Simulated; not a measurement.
**Run report: CaPb3, single-point calculation**

System: CaPb3 (Pm-3m, 4 atoms in the cell).
Method: DFT PBE, spin-orbit coupling, plane waves, PAW.

It belongs to a series of runs on one base structure; here: spin-orbit coupling: topological invariants. Figures and captions count atoms from 1; the log counts them from 0 in places.

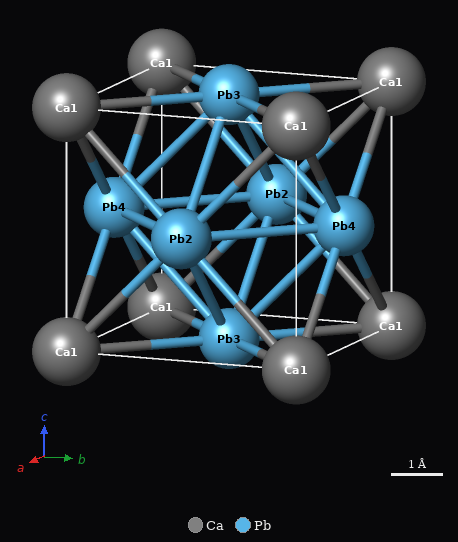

Figure 1. The structure as given in the input (ball-and-stick view of the cell of the calculation, seen slightly off an axis; atoms are numbered from 1 in the order of the input). An atom can appear more than once, as a periodic image.

The input:
```yaml
crystal:
  lattice:
    - [4.8910011151, 0.0, 0.0]
    - [0.0, 4.8910011151, 0.0]
    - [0.0, 0.0, 4.8910011151]
  atoms:
    - { symbol: Ca, position: [0.0, 0.0, 0.0] }
    - { symbol: Pb, position: [0.0, 0.5, 0.5] }
    - { symbol: Pb, position: [0.5, 0.5, 0.0] }
    - { symbol: Pb, position: [0.5, 0.0, 0.5] }
basis:
  ecutwfc: 420
  ecutrho_ratio: 4
kpoints:
  mp_grid: { grid: [4, 4, 4] }
hamiltonian:
  xc: pbe
scf:
  occupations: { method: gaussian, width: 0.05 }
output:
  forces: true
  stress: true
  eigenvalues: true
  populations: true
  topological_invariants: true
magnetization:
  noncollinear: true
  spin_orbit: true
```

Run on 8 threads of Arm Neoverse V2, 24 GiB of memory available, shared host.

Command:
```bash
dft run input.yaml --threads 8 --pin off --max-ram 15360MiB --backend cpu --events-out ev --progress --plain --runs-dir out
```

The program's output:
```
band count auto-derived: 78 (N_el = 52.0; filled up to band 52; 64 without output.topological_invariants, output.pair_interaction, output.eigenstates.de_dk, output.active_space.bands or, under a hybrid functional, output.transmission)
Engine: dft, aarch64-unknown-linux-gnu
Pseudopotentials: kind: paw_fr
Pseudopotential: Ca, paw_fr, valence charge 10, recommended cutoff 420 eV (normal), Ca.paw#standard-fr
Pseudopotential: Pb, paw_fr, valence charge 14, recommended cutoff 420 eV (normal), Pb.paw#standard-fr
Functional definition: PBE
  parameter kappa = 0.804
  parameter beta = 0.06672455060314922
  exchange = pbe_x(kappa = kappa, mu = beta*pi^2/3)
  correlation = pbe_c(beta = beta)
non-collinear run that drives no moment, with spin-orbit: no starting moment large enough to seed its density (crystal.atoms[].spin), no starting occupations that ask for one, no magnetisation constraint and no magnetic field, so the semilocal B_xc is pinned to zero
Crystal: 4 atoms, lattice volume = 117.002 Å³
Basis set: ecut = 420 eV, 2301 PW (Γ), exchange–correlation on 72×72×72 points (8 copies of the dense FFT grid, shifted against one another)
Bands: 78, of which v1, the nominal top of the filled ones, is band 52 counted from 1 (51 counted from 0)
Symmetry: 48 space group operations + 48 with time reversal
Magnetic group: BNS 221.93 (UNI 1595), of the structure as read, at distance tolerance 4.9e-5 Å
k-points: 10 of 64
Projection manifold: j_resolved (fully-relativistic pseudo-atomic orbitals)
Non-local potential: Ca, projectors of the file, l = 0: 3, l = 1: 4, l = 2: 4
Non-local potential: Pb, projectors of the file, l = 0: 2, l = 1: 4, l = 2: 4, l = 3: 4
PAW form: soft (Blöchl's): semilocal exchange-correlation on the pseudo side does not see the compensation charge
PAW one-centre angular grid: Ca, 110 points (default); XC on 64 Gauss nodes
PAW one-centre angular grid: Pb, 590 points (default); XC on 96 Gauss nodes
Initial density: superposition of atomic densities (chi_scale 0.1, normalization cell, long waves kept (reshape's long-wave potential 0.00 eV rms))
Initial wavefunctions: pseudopotential atomic-orbital guess
Functional: x = pbe(κ = 0.804, μ = 0.2195149727645171), c = pbe(β = 0.06672455060314922)
SCF iter   1: F=—  HF=-37656.709786 eV  |F-HF|=—  |Δ(HF+E_count)|=         —  Δρ=7.14e-2  dr2=1.80e1  dr2_m=0.00e0 (ungated)  ethr=3.10e-3  |M|=0.00e0 ∫|m|=0.00e0 μB  |m|>n=0.0e0 m-floor=0.0e0 τ_xc=0.0e0  β_m=0.30  ⟨swp⟩=11.0  Hψ=2382  notcnv=0  defer=92
preconditioner: auto → Resta (q_TF=auto, 2.383 Å⁻¹)  ε∞=3.3  [insulator: Δε(μ)=0.307 eV  Ē_g=14.915 eV  σ=0.050 eV  W_gap=1.00  n_scr=26 (ndim 8)  ℏωp=22.8 eV  f_vac=0.000  D(μ)=0.00/eV (n_scr^D=0)  ε∞_Penn≈3.3]
spin=Noncollinear: Resta preconditioning applied to the charge; magnetization (m_x, m_y, m_z) channels mix plain (no charge-response kernel on spin).
SCF iter   2: F=—  HF=-37653.730707 eV  |F-HF|=—  |Δ(HF+E_count)|=    2.98e0  Δρ=1.58e-2  dr2=7.84e-1  dr2_m=0.00e0 (ungated)  ethr=3.10e-3  |M|=0.00e0 ∫|m|=0.00e0 μB  |m|>n=0.0e0 m-floor=0.0e0 τ_xc=0.0e0  β_m=0.33  ⟨swp⟩=3.0  Hψ=774  notcnv=0  defer=198
preconditioner: auto → Kerker (q_TF=auto, 2.383 Å⁻¹)  [metal: Δε(μ)=0.037 eV  Ē_g=17.567 eV  σ=0.050 eV  W_gap=0.37  n_scr=26 (ndim 8)  ℏωp=24.3 eV  f_vac=0.000  D(μ)=8.51/eV (n_scr^D=80)]
spin=Noncollinear: Kerker preconditioning applied to the charge; magnetization (m_x, m_y, m_z) channels mix plain (no charge-response kernel on spin).
SCF iter   3: F=—  HF=-37653.560555 eV  |F-HF|=—  |Δ(HF+E_count)|=   1.70e-1  Δρ=8.70e-3  dr2=1.79e-1  dr2_m=0.00e0 (ungated)  ethr=1.51e-3  |M|=0.00e0 ∫|m|=0.00e0 μB  |m|>n=0.0e0 m-floor=0.0e0 τ_xc=0.0e0  β_m=0.51  ⟨swp⟩=2.8  Hψ=416  notcnv=0  defer=194
SCF iter   4: F=—  HF=-37653.524399 eV  |F-HF|=—  |Δ(HF+E_count)|=   3.62e-2  Δρ=3.14e-3  dr2=9.60e-3  dr2_m=0.00e0 (ungated)  ethr=3.44e-4  |M|=0.00e0 ∫|m|=0.00e0 μB  |m|>n=0.0e0 m-floor=0.0e0 τ_xc=0.0e0  β_m=0.71  ⟨swp⟩=4.1  Hψ=640  notcnv=0  defer=194
SCF iter   5: F=—  HF=-37653.523617 eV  |F-HF|=—  |Δ(HF+E_count)|=   7.82e-4  Δρ=8.84e-4  dr2=2.65e-3  dr2_m=0.00e0 (ungated)  ethr=1.85e-5  |M|=0.00e0 ∫|m|=0.00e0 μB  |m|>n=0.0e0 m-floor=0.0e0 τ_xc=0.0e0  β_m=0.82  ⟨swp⟩=2.0  Hψ=609  notcnv=0  defer=194
SCF iter   6: F=—  HF=-37653.522946 eV  |F-HF|=—  |Δ(HF+E_count)|=   6.71e-4  Δρ=4.09e-4  dr2=5.80e-4  dr2_m=0.00e0 (ungated)  ethr=5.09e-6  |M|=0.00e0 ∫|m|=0.00e0 μB  |m|>n=0.0e0 m-floor=0.0e0 τ_xc=0.0e0  β_m=0.91  ⟨swp⟩=1.9  Hψ=327  notcnv=0  defer=194
SCF iter   7: F=—  HF=-37653.522780 eV  |F-HF|=—  |Δ(HF+E_count)|=   1.66e-4  Δρ=1.34e-4  dr2=5.87e-5  dr2_m=0.00e0 (ungated)  ethr=1.12e-6  |M|=0.00e0 ∫|m|=0.00e0 μB  |m|>n=0.0e0 m-floor=0.0e0 τ_xc=0.0e0  β_m=0.96  ⟨swp⟩=2.3  Hψ=498  notcnv=0  defer=194
SCF iter   8: F=—  HF=-37653.522817 eV  |F-HF|=—  |Δ(HF+E_count)|=   3.70e-5  Δρ=4.64e-5  dr2=5.71e-6  dr2_m=0.00e0 (ungated)  ethr=1.13e-7  |M|=0.00e0 ∫|m|=0.00e0 μB  |m|>n=0.0e0 m-floor=0.0e0 τ_xc=0.0e0  β_m=0.98  ⟨swp⟩=2.0  Hψ=539  notcnv=0  defer=194
SCF iter   9: F=-37653.522815 eV  HF=-37653.522815 eV  |F-HF|=5.08e-8  |Δ(HF+E_count)|=   2.01e-6  Δρ=8.44e-6  dr2=9.47e-8  dr2_m=0.00e0 (ungated)  ethr=1.92e-10  |M|=0.00e0 ∫|m|=0.00e0 μB  |m|>n=0.0e0 m-floor=0.0e0 τ_xc=0.0e0  ⟨swp⟩=16.2  Hψ=2871  notcnv=0
Converged-ψ floor refinement (derivative, response, wavefunction or occupation consumer): ⟨swp⟩=9.3  Hψ=3542  notcnv=0
SCF 1 converged in 9 iterations: F = -37653.522815 eV  dr2 = 9.47e-8
  greatest PAW one-centre occupation: 0.995 electrons in one spin orbital (limit 2), on the Ca atom at site 0 (counted from 0), in its partial waves of l = 0
NSCF: frozen V_eff on 4 k-points
SCF converged after 9 iterations
Magnetization: |M| = 0.0000 μB,  M = (+0.0000, +0.0000, +0.0000) μB
Absolute magnetization: 0.0000 μB (∫|m|)
  site 0: m = (+0.0000, +0.0000, +0.0000) μB, |m| = 0.0000 μB  (R = 1.43 Å)
  site 1: m = (+0.0000, +0.0000, +0.0000) μB, |m| = 0.0000 μB  (R = 1.43 Å)
  site 2: m = (+0.0000, +0.0000, +0.0000) μB, |m| = 0.0000 μB  (R = 1.43 Å)
  site 3: m = (+0.0000, +0.0000, +0.0000) μB, |m| = 0.0000 μB  (R = 1.43 Å)
Free energy (F): -37653.522815 eV
Harris-Foulkes:  -37653.522815 eV  (|F-HF|=5.08e-8)
Internal energy: -37653.517804 eV  (E = F + TS)
E sigma→0 (E₀):  -37653.520309 eV
Entropy (-TS):   -0.005011 eV (-1.253 meV/atom)
Fermi energy:    10.270985 eV
--- Per-component energies (eV) ---
  E_band       = -237.362127
  E_kinetic    = 1152.184994
  E_local      = -3783.606430  (includes V_loc(G=0)·N_el)
  E_nonlocal   = 1114.920841
  E_hartree    = 1463.880210
  E_xc         = -800.518344
  E_vxc        = -570.537680  (∫ρ·V_xc dr)
  E_paw        = -32198.110953  (= ΣΔE_a)
  E_vpaw       = -1078.104208  (= ΣTr[D̂ρ^β])
  E_aug_tail   = 0.000127  (compensation charges beyond the density's cutoff)
  E_ewald      = -4602.268249
  E_smearing   = -0.005011  (= −TS)
  E_closure    = -0.000000  (closes the sum)
  Σ components = -37653.522815   (vs F -37653.522815, Δ=0.00e0)
--- Forces (eV/Å), atoms counted from 1 ---
  atom   1  Ca    -0.00000000     0.00000000     0.00000000
  atom   2  Pb     0.00000000    -0.00000000     0.00000000
  atom   3  Pb     0.00000000    -0.00000000     0.00000000
  atom   4  Pb     0.00000000    -0.00000000     0.00000000
  max |Σ_I F_I| component: 3.30e-28 eV/Å
--- Stress (GPa, compression-positive) ---
        2.461274       0.000000       0.000000
        0.000000       2.461274       0.000000
        0.000000       0.000000       2.461274
  P = ⅓ Tr σ = 2.4613 GPa (24.613 kbar)
--- Band table (eV; the first three rows and the last of 10) ---
  k-point 0: bands = ["-31.2415", "-31.2415", "-12.5160", "-12.5160", "-12.1388", "-12.1388", "-12.1388", "-12.1388", "-7.6818", "-7.6818", "-7.6818", "-7.6818", "-7.6504", "-7.6504", "-7.6188", "-7.6188", "-7.6188", "-7.6188", "-7.6078", "-7.6078", "-5.1908", "-5.1908", "-5.1792", "-5.1792", "-5.1792", "-5.1792", "-5.1000", "-5.1000", "-5.0979", "-5.0979", "-5.0979", "-5.0979", "-4.9595", "-4.9595", "-4.8883", "-4.8883", "-4.8883", "-4.8883", "-0.5242", "-0.5242", "4.0258", "4.0258", "4.0258", "4.0258", "7.6005", "7.6005", "7.6005", "7.6005", "8.2586", "8.2586", "12.3802", "12.3802", "12.3802", "12.3802", "12.4028", "12.4028", "12.9133", "12.9133", "12.9133", "12.9133", "13.0613", "13.0613", "13.0849", "13.0849", "13.0849", "13.0849", "13.3569", "13.3569", "13.8235", "13.8235", "15.3903", "15.3903", "15.3903", "15.3903", "18.7228", "18.7228", "18.9920", "18.9920"]
  k-point 1: bands = ["-31.2414", "-31.2414", "-12.5183", "-12.5183", "-12.1435", "-12.1435", "-12.1396", "-12.1396", "-7.6782", "-7.6782", "-7.6666", "-7.6666", "-7.6429", "-7.6429", "-7.6198", "-7.6198", "-7.6188", "-7.6188", "-7.6095", "-7.6095", "-5.1798", "-5.1798", "-5.1666", "-5.1666", "-5.1476", "-5.1476", "-5.0996", "-5.0996", "-5.0893", "-5.0893", "-5.0877", "-5.0877", "-4.9785", "-4.9785", "-4.9338", "-4.9338", "-4.9146", "-4.9146", "-0.1501", "-0.1501", "2.8808", "2.8808", "4.1326", "4.1326", "7.8188", "7.8188", "8.3058", "8.3058", "8.8772", "8.8772", "10.6529", "10.6529", "11.1120", "11.1120", "11.7016", "11.7016", "12.6940", "12.6940", "13.0969", "13.0969", "13.2651", "13.2651", "13.6928", "13.6928", "14.0567", "14.0567", "14.0716", "14.0716", "14.5934", "14.5934", "15.1778", "15.1778", "15.3403", "15.3403", "18.2390", "18.2390", "18.8566", "18.8566"]
  k-point 2: bands = ["-31.2412", "-31.2412", "-12.5207", "-12.5207", "-12.1482", "-12.1482", "-12.1405", "-12.1405", "-7.6751", "-7.6751", "-7.6385", "-7.6385", "-7.6343", "-7.6343", "-7.6304", "-7.6304", "-7.6252", "-7.6252", "-7.6084", "-7.6084", "-5.1728", "-5.1728", "-5.1579", "-5.1579", "-5.0946", "-5.0946", "-5.0775", "-5.0775", "-5.0748", "-5.0748", "-5.0689", "-5.0689", "-5.0293", "-5.0293", "-4.9905", "-4.9905", "-4.9478", "-4.9478", "0.6006", "0.6006", "1.5898", "1.5898", "4.2525", "4.2525", "8.0581", "8.0581", "9.1357", "9.1357", "9.8556", "9.8556", "9.8772", "9.8772", "9.8829", "9.8829", "11.0611", "11.0611", "11.8058", "11.8058", "13.0994", "13.0994", "13.1188", "13.1188", "13.5172", "13.5172", "13.7229", "13.7229", "15.7598", "15.7598", "15.9249", "15.9249", "15.9677", "15.9677", "16.7014", "16.7014", "17.9238", "17.9238", "18.1470", "18.1470"]
  k-point 9: bands = ["-31.2409", "-31.2409", "-12.5220", "-12.5220", "-12.1458", "-12.1458", "-12.1458", "-12.1458", "-7.6739", "-7.6739", "-7.6739", "-7.6739", "-7.6393", "-7.6393", "-7.6393", "-7.6393", "-7.6084", "-7.6084", "-7.5931", "-7.5931", "-5.2007", "-5.2007", "-5.1883", "-5.1883", "-5.0995", "-5.0995", "-5.0995", "-5.0995", "-5.0594", "-5.0594", "-5.0594", "-5.0594", "-5.0534", "-5.0534", "-4.9305", "-4.9305", "-4.9305", "-4.9305", "2.4795", "2.4795", "2.5035", "2.5035", "2.5035", "2.5035", "6.2023", "6.2023", "7.0195", "7.0195", "7.0195", "7.0195", "7.6743", "7.6743", "11.8261", "11.8261", "13.7353", "13.7353", "13.7353", "13.7353", "13.9687", "13.9687", "13.9697", "13.9697", "13.9697", "13.9697", "15.3672", "15.3672", "15.7841", "15.7841", "15.7841", "15.7841", "17.3285", "17.3285", "17.3285", "17.3285", "19.9363", "19.9363", "19.9363", "19.9363"]
--- Löwdin populations: 4 sites ---
  site symbol       q [e]
     0     Ca      8.3554
     1     Pb     14.4171
     2     Pb     14.4171
     3     Pb     14.4171
  spilling = 0.007565 (of n_electrons = 52.000000)
--- Topological invariants of the lowest 52 bands, as many as the electrons (of this functional, at the state reached) ---
  no Z2 indices: the filled and the empty bands touch
  bands 52 and 53 are not found separated in these cells of the mesh, within one of each symmetry-equivalent set of those that the search began with, neighbours on one line: 2
    smallest gap kept 0 eV, known to 1.4e-3 eV, at k = (0.0000, 0.0000, 0.0000) in reciprocal vectors, cells: 2
  smallest direct gap kept (no minimum is searched for): 0 eV, known to 1.4e-3 eV, at k = (0.0000, 0.0000, 0.0000) in reciprocal vectors
  plane       ν
  k1 = 0      –   in a cell that reaches it, or an image of one, bands 52 and 53 touch: smallest gap kept 0 eV, known to 1.4e-3 eV, at k = (0.0000, 0.0000, 0.0000) in reciprocal vectors
  k1 = 1/2    1
  k2 = 0      –   in a cell that reaches it, or an image of one, bands 52 and 53 touch: smallest gap kept 0 eV, known to 1.4e-3 eV, at k = (0.0000, 0.0000, 0.0000) in reciprocal vectors
  k2 = 1/2    1
  k3 = 0      –   in a cell that reaches it, or an image of one, bands 52 and 53 touch: smallest gap kept 0 eV, known to 1.4e-3 eV, at k = (0.0000, 0.0000, 0.0000) in reciprocal vectors
  k3 = 1/2    1
```

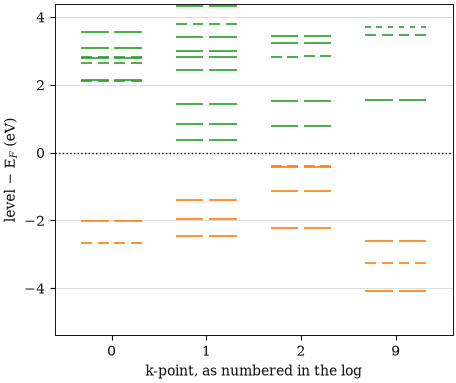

Figure 2. Kohn–Sham levels near the Fermi level (dotted) at the few k-points that the log prints; levels within 0.02 eV of each other stand side by side. The system is metallic on the full mesh.

Results in brief:

| quantity | value |
| --- | --- |
| outcome | converged |
| space group (tolerance 0.01 Å) | Pm-3m (221) |
| electrons treated | 52 |
| free energy | −37653.5228 eV |
| Fermi energy | 10.271 eV |
| gap on the k-point mesh | none (metallic) |
| net moment of the cell | 0.00 μB |
| integrated absolute moment | 0.00 μB |
| pressure | 2.46 GPa |
| largest force (length of the vector) | under 0.001 eV/Å |
| wall time | 2.1 min (CPU time 13 min) |
| peak memory | 1.8 GiB |
